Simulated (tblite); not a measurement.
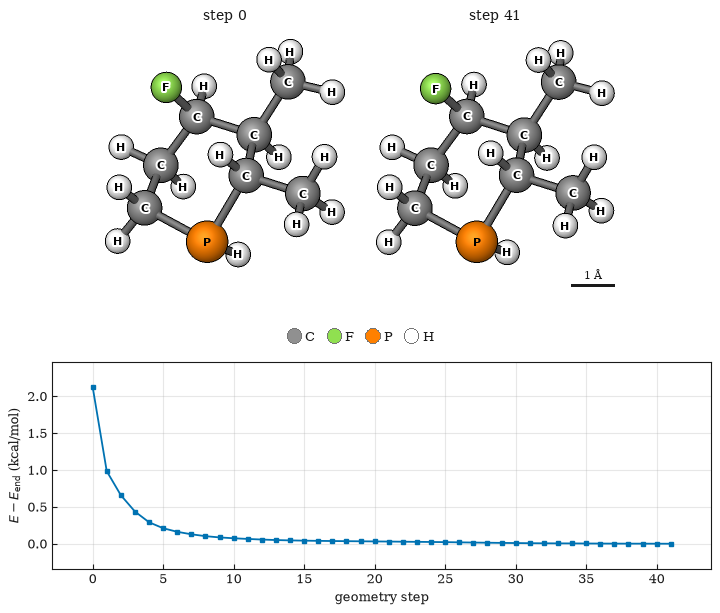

First and last geometry of a relaxation of C7H14FP, with the history of the run. The picture is a ball-and-stick view, seen at a tilt.

Theory: GFN2-xTB geometry optimisation, gas phase in tblite. 

Question: Read the history and describe the run.

Answer: It converged. The atom that moves furthest after the best rigid fit is an H atom (0.082 Å). By element the largest moves are H 0.082 Å, P 0.063 Å, F 0.051 Å, C 0.024 Å. Among the contacts that change: C–H 1.119 → 1.097 Å, C–P 1.833 → 1.854 Å, H–P 1.425 → 1.408 Å, C–H 1.105 → 1.089 Å. Bond angles that change, for instance: C–P–H 99.2° → 95.2°, C–P–H 98.3° → 95.1°, C–C–H 112.2° → 109.6°. The energy falls by 2.13 kcal/mol in 41 geometry steps.

```csv
step,"E − E(0), kcal/mol"
0,0.00
1,-1.14
2,-1.47
3,-1.69
4,-1.84
5,-1.92
6,-1.97
7,-2.00
8,-2.03
9,-2.04
10,-2.05
12,-2.07
13,-2.08
15,-2.09
17,-2.09
18,-2.09
20,-2.10
21,-2.10
23,-2.10
25,-2.11
26,-2.11
28,-2.11
30,-2.12
31,-2.12
33,-2.12
34,-2.12
36,-2.13
38,-2.13
39,-2.13
41,-2.13
```

The GFN2-xTB geometry optimisation behind this (23 atoms in its input) took 0.32 s of wall time on one thread of Arm Neoverse V1, with a peak memory of 0.18 GiB. The host was shared with other jobs.
